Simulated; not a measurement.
# TiC/SiC/Au: predicting the conductance of a thicker barrier

Set-up. Plane waves with PAW datasets, PBE. Interfaces are relaxed in a short slab (with D3(BJ) where the barrier is layered), set between ideal electrode layers that go on as semi-infinite leads, and the zero-bias conductance G at 300 K comes from T(E) on a typed mesh. The error is the largest of the program's estimates from energy step, mesh, the leads' potential steps and neutrality; its separate bound for narrow resonances between the energies solved isn't counted and can be far larger. The lower electrode is TiC (rock salt 111), the upper Au (fcc 111) and the barrier SiC (wurtzite 0001), on a net of side 3.062 Å; d is the distance between the electrodes' last planes.

What is known so far:

| planes in the barrier | d (Å) | G (S/m²) | error (%) | lead step (meV) |
| --- | --- | --- | --- | --- |
| 4 | 7.55 | 1.05e14 | 33 | 41 |
| 8 | 12.61 | 2.73e13 | 57 | 43 |
| 12 | 17.67 | 2.27e12 | 42 | 44 |

Q: A further run has 16 planes, d = 22.74 Å. Fit G ∝ exp(−βd) to the rows shown and predict its conductance.

**Worked fit.** Take y = ln G: 32.28, 30.94 and 28.45. The means are d = 12.61 Å and y = 30.56; Σ(Δd Δy) = −19.39 and Σ(Δd)² = 51.21, so the slope is −0.379 Å⁻¹ (β = 0.379 Å⁻¹). At d = 22.74 Å, y = 30.56 − 0.379 × 10.13 = 26.72, or G = 4.03e11 S/m².

Check: The run gave 2.87e11 S/m², with an error estimate of 41 % and a lead step of 44 meV. The prediction is 1.41 times that, too high by 41 %. That lies within the runs' own error estimates, carried through the fit.

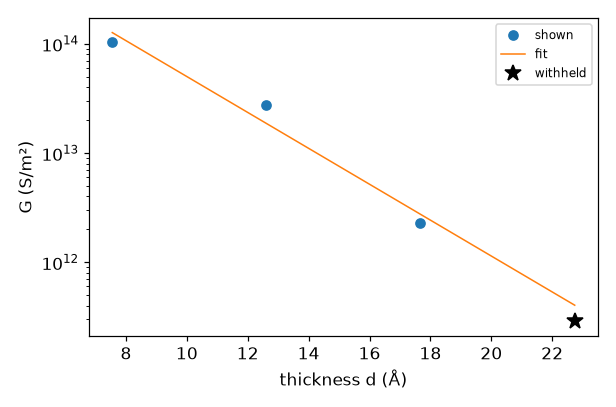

Fit and withheld run.

Caveats: The interfaces are ideal, one cell wide, strained to a common net and relaxed from one registry with their symmetry kept. PBE's gaps are too small, so true decay constants are likely larger where the Fermi level lies deep in a gap. No spin-orbit coupling, phonons, disorder or image charges enter. The rows shown are chosen by tests on error estimates (under 100 to 120 %), lead steps (under 150 meV, though the program warns over 25), intact interfaces and, for fits, a steady trend in the rows shown; the data set holds 414 series of this kind, and not all pass.

Measured cost of this study's runs, whether or not they are used above (PBE, cutoff 420 eV), all on 4 threads of Arm Neoverse V1, shared host:

| run | formula | atoms | k-mesh | wall time |
| --- | --- | --- | --- | --- |
| cell relaxation | TiC | 6 | 12×12×4 | 6.6 s |
| cell relaxation | Au | 3 | 12×12×4 | 6.2 s |
| relaxation of atoms | TiSi2Au2C3 | 16 | 8×8×1 | 55 s |
| SCF and transmission | Ti7Si2Au8C10 | 27 | 12×12×1 | 2.4 min |
| SCF and transmission | Ti7Si4Au8C12 | 31 | 12×12×1 | 2.7 min |
| SCF and transmission | Ti7Si6Au8C14 | 35 | 12×12×1 | 3.2 min |
| SCF and transmission | Ti7Si8Au8C16 | 39 | 12×12×1 | 4 min |
